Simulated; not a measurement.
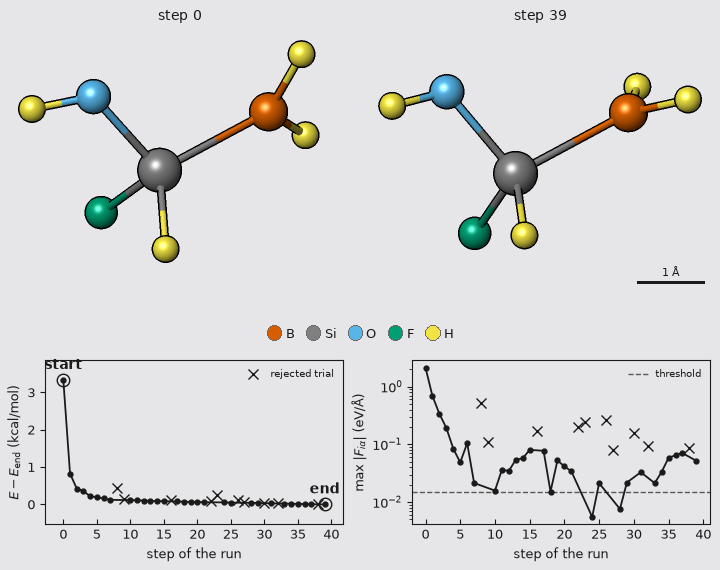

First and last geometry of a relaxation of BSiH4OF, with the history of the run. Style: ball-and-stick. Shown at a tilt.

The run was meant to prepare an end point of a later path (torsion) calculation, from a guessed geometry; whether the relaxed structure still is that end point isn't judged here.

All numbers below come from RKS BHLYP-D4/6-31G*. Settings: no spin polarisation; force threshold 0.015 eV/Å; at most 40 steps.

Question: Did the run converge, and what did it change?

Answer: The relaxation stopped without meeting its thresholds, so the last structure isn't shown to be converged. It used up its limit of 40 steps. The energy falls by 3.33 kcal/mol in 29 accepted moves (39 points after the start). The largest force component goes from 2.1 to 0.052 eV/Å. The line search rejected the trial steps at points 8, 9, 16, 22, 23, 26, 27, 30 and more of the run, counted from 0. The forces were under the threshold at step 24 (counted from 0), but the run went on from there. The largest move after the best rigid fit is that of an H atom, 0.85 Å. By element the largest moves are H 0.85 Å, F 0.37 Å, O 0.32 Å, Si 0.08 Å, B 0.01 Å. Near-neighbour distances that change, for instance: B–Si 1.947 → 2.011 Å, F–Si 1.633 → 1.605 Å, B–H 1.169 → 1.189 Å, O–Si 1.628 → 1.643 Å. Among the angles between lasting bonds that change: O–Si–F 104.2° → 110.2°, F–Si–H 99.4° → 104.6°, B–Si–O 109.5° → 104.9°. Among other motions, groups turn about B–Si by about 60°, O–Si by about 25°.

```json
{"step": "0", "E − E(0), kcal/mol": "0.00", "largest force component, eV/Å": "2.1336", "note": ""}
{"step": "1", "E − E(0), kcal/mol": "-2.50", "largest force component, eV/Å": "0.6883", "note": ""}
{"step": "2", "E − E(0), kcal/mol": "-2.91", "largest force component, eV/Å": "0.3384", "note": ""}
{"step": "3", "E − E(0), kcal/mol": "-2.98", "largest force component, eV/Å": "0.1924", "note": ""}
{"step": "4", "E − E(0), kcal/mol": "-3.11", "largest force component, eV/Å": "0.0841", "note": ""}
{"step": "5", "E − E(0), kcal/mol": "-3.14", "largest force component, eV/Å": "0.0486", "note": ""}
{"step": "6", "E − E(0), kcal/mol": "-3.17", "largest force component, eV/Å": "0.1047", "note": ""}
{"step": "7", "E − E(0), kcal/mol": "-3.21", "largest force component, eV/Å": "0.0214", "note": ""}
{"step": "8", "E − E(0), kcal/mol": "-2.89", "largest force component, eV/Å": "0.5183", "note": "rejected"}
{"step": "9", "E − E(0), kcal/mol": "-3.19", "largest force component, eV/Å": "0.1093", "note": "rejected"}
{"step": "10", "E − E(0), kcal/mol": "-3.22", "largest force component, eV/Å": "0.0158", "note": ""}
{"step": "12", "E − E(0), kcal/mol": "-3.23", "largest force component, eV/Å": "0.0346", "note": ""}
{"step": "13", "E − E(0), kcal/mol": "-3.24", "largest force component, eV/Å": "0.0543", "note": ""}
{"step": "15", "E − E(0), kcal/mol": "-3.24", "largest force component, eV/Å": "0.0804", "note": ""}
{"step": "16", "E − E(0), kcal/mol": "-3.22", "largest force component, eV/Å": "0.1707", "note": "rejected"}
{"step": "18", "E − E(0), kcal/mol": "-3.26", "largest force component, eV/Å": "0.0152", "note": ""}
{"step": "19", "E − E(0), kcal/mol": "-3.26", "largest force component, eV/Å": "0.0525", "note": ""}
{"step": "21", "E − E(0), kcal/mol": "-3.27", "largest force component, eV/Å": "0.0341", "note": ""}
{"step": "22", "E − E(0), kcal/mol": "-3.23", "largest force component, eV/Å": "0.2004", "note": "rejected"}
{"step": "24", "E − E(0), kcal/mol": "-3.28", "largest force component, eV/Å": "0.0055", "note": ""}
{"step": "25", "E − E(0), kcal/mol": "-3.29", "largest force component, eV/Å": "0.0212", "note": ""}
{"step": "27", "E − E(0), kcal/mol": "-3.26", "largest force component, eV/Å": "0.0788", "note": "rejected"}
{"step": "28", "E − E(0), kcal/mol": "-3.29", "largest force component, eV/Å": "0.0076", "note": ""}
{"step": "30", "E − E(0), kcal/mol": "-3.28", "largest force component, eV/Å": "0.1568", "note": "rejected"}
{"step": "31", "E − E(0), kcal/mol": "-3.30", "largest force component, eV/Å": "0.0329", "note": ""}
{"step": "33", "E − E(0), kcal/mol": "-3.31", "largest force component, eV/Å": "0.0213", "note": ""}
{"step": "34", "E − E(0), kcal/mol": "-3.31", "largest force component, eV/Å": "0.0332", "note": ""}
{"step": "36", "E − E(0), kcal/mol": "-3.32", "largest force component, eV/Å": "0.0647", "note": ""}
{"step": "37", "E − E(0), kcal/mol": "-3.33", "largest force component, eV/Å": "0.0705", "note": ""}
{"step": "39", "E − E(0), kcal/mol": "-3.33", "largest force component, eV/Å": "0.0518", "note": ""}
```

Cost: the BHLYP-D4/6-31G* relaxation behind this (8 atoms in its input) lasted 3.2 min of wall time on one thread of Arm Neoverse N1, with a peak memory of 0.16 GiB. Command: `dft run input.yaml --threads 1 --pin off --max-ram 2048MiB --backend cpu --events-out ev --progress --plain --runs-dir out`. The host was shared, and the program was a development build.
